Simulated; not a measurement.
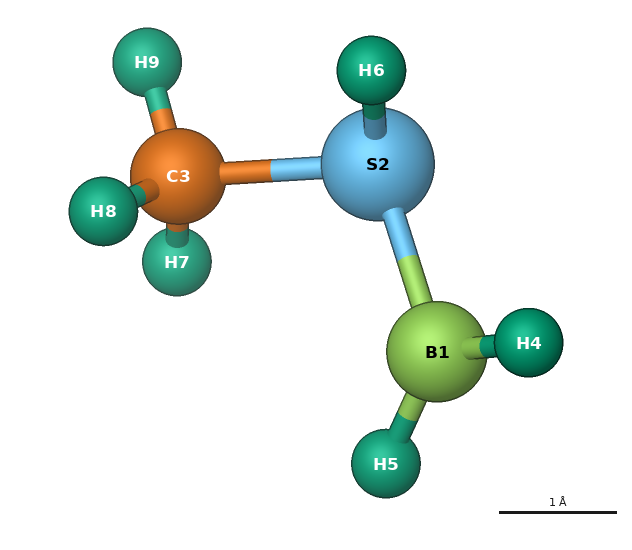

Orthographic view with a scale bar. Charge +1, singlet. The geometry was computed by an optimisation with PBE0-D4/def2-TZVP. No frequency run is at hand to confirm it as a minimum.

Write Cartesian coordinates in Å in the frame of the picture: x to the right, y up, z towards the viewer, origin at the mean of the atomic positions.

```xyz
9
CH6BS
B    1.17  -1.02   0.62
S    0.66   0.60  -0.13
C   -1.06   0.50  -0.67
H    1.96  -0.94   1.50
H    0.73  -1.98   0.09
H    0.61   1.41   0.95
H   -1.07  -0.24  -1.47
H   -1.70   0.19   0.15
H   -1.32   1.48  -1.05
```

The PBE0-D4/def2-TZVP relaxation behind this (9 atoms in its input) took 23 s of wall time on 2 threads of Arm Neoverse V2. The host was shared, so the time is rough. The program was a development build.
